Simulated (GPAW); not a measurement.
# What passes: Si chain with one N atom in line

The transmission of a Si chain with one N atom in line, at zero bias (PBE in GPAW, DZP basis). The grey steps count the channels that the perfect lead has open at each energy, the most that could pass. The atoms stand where they were built, without relaxation. Both spins are treated alike.

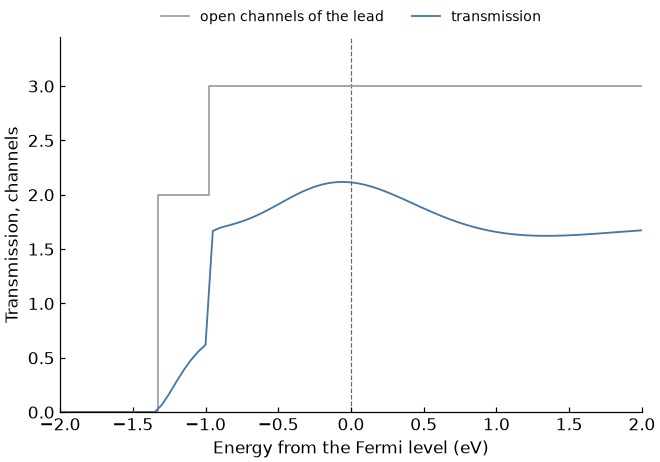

At the Fermi level the lead offers three channels for each spin, of which 2.11 get through. That makes a conductance of 2.11 G₀ (G₀ = 2e²/h). The leads are straight, evenly spaced chains, which a free chain of such atoms needn't be.

Values given without a source come from calculations.

The run (GPAW, transmission, PBE, LCAO, Si10N, 11 atoms, k-mesh 1×1×4, basis dzp, transverse mesh 1×1) took 38 s on 1 thread of Arm Neoverse V2, shared host.
